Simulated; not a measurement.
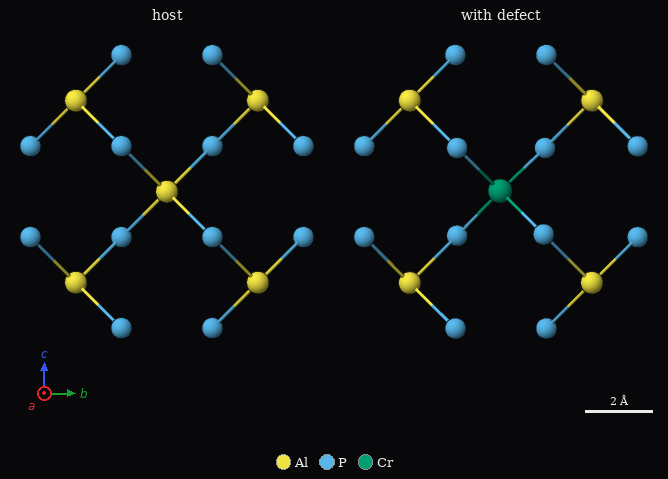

Left: perfect AlP. Right: the same region with one point defect, after relaxing the atoms in a supercell of 64 sites. A ball-and-stick model of the atoms within 5.4 Å of one point, in a slice 5.0 Å thick across the line of sight, seen along the a axis.

Level of theory: DFT, PBEsol, PAW, plane waves. Set-up: plane-wave cutoff 420 eV; k-point mesh 1 × 1 × 1; mesh shifted by (0.25, 0.25, 0.25); collinear spin. Fermi-Dirac smearing of 0.01 eV. A uniform background neutralises the charged cell. The axes drawn are those of the host's conventional cell.

**Which defect is it?**

An aluminium atom is replaced by chromium.

The charge state of the cell is +2.

**What does the relaxation do around it?**

In the host the Al atom has 4 P at 2.37 Å; the Cr atom ends with 4 P at 2.26 to 2.27 Å. Of the host's atoms, a phosphorus atom moves furthest from its site, by 0.14 Å. The cell's net moment is 1.00 μB.

Limits of the set-up: the cell is charged, on a uniform background, and energies carry no finite-size correction.

The PBEsol relaxation behind this (64 atoms in its input) took 9.9 s (wall time) on one NVIDIA GB300 GPU, with 8 threads of Arm Neoverse V2. The machine was shared, so the time is rough. The program was a development build.
